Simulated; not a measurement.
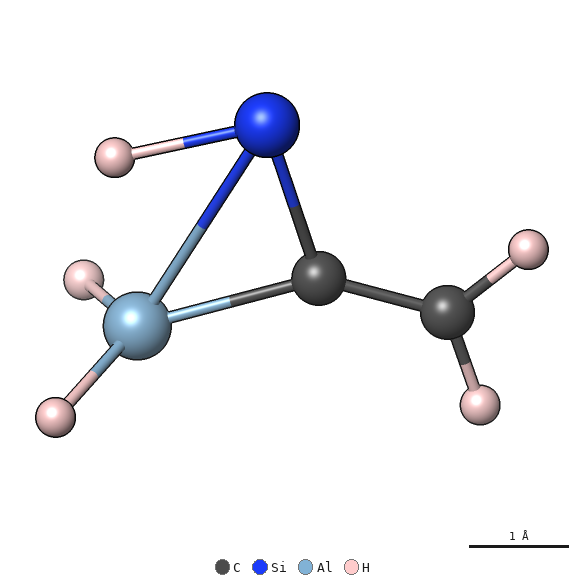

Simulated data, not a measurement (program: the program).

The picture shows a molecular structure as a ball-and-stick model. Every bond is drawn as one stick, whatever its order.

Question: Count the atoms of each element.

Answer: C₂H₅AlSi, 9 atoms: 2 carbon, 5 hydrogen, 1 aluminium and 1 silicon.

Question: How many bonds of each kind are drawn?

Answer: 2 C–H, 2 Al–H, 1 C–C, 1 C–Si, 1 Al–Si, 1 Si–H, 1 C–Al. Sticks follow a distance rule.

Timing: the run behind this (9 atoms in its input) took 89 s on 2 threads of Arm Neoverse V1. The host was shared, so the time is rough. The program was a development build.
